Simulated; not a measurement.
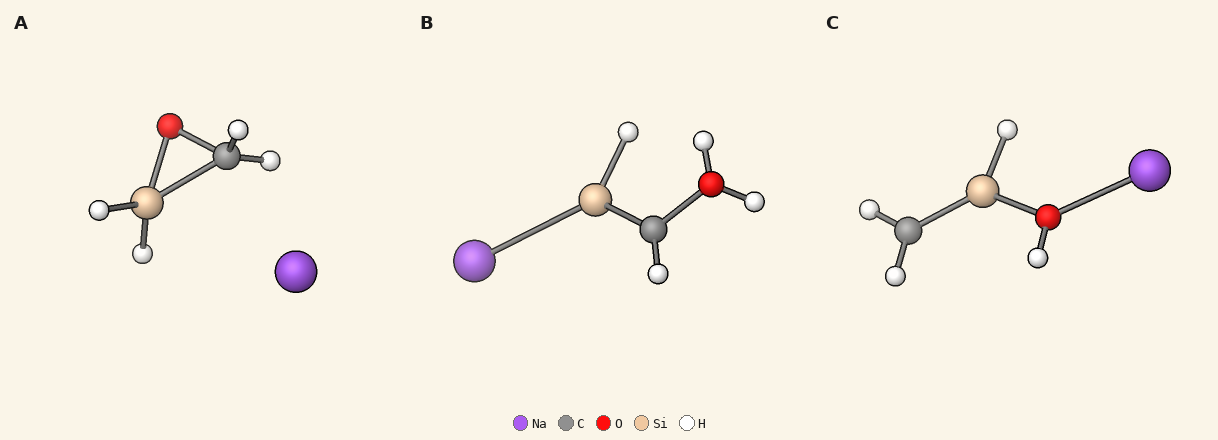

3 stationary structures of one formula. Charge +1, singlet. Geometries: PBE0-D4/def2-TZVP. Electronic energies: RHF-CCSD(T) (frozen core)/def2-TZVPP, without zero-point energy. No frequency run is at hand to confirm each as a minimum. Each is one conformer, not always the lowest.

**Which is lowest in energy, and by how much?**

C is lowest (Cs); A lies 1.112 eV above it, B lies 3.249 eV above it (C1).

Time and hardware: 3 timed runs behind this (CCSD(T)/def2-TZVPP; inputs of 8 atoms) needed 44 to 47 s of wall time each, on 2 threads of Intel Xeon Platinum 8488C. The hosts were shared with other jobs. The program was a development build.
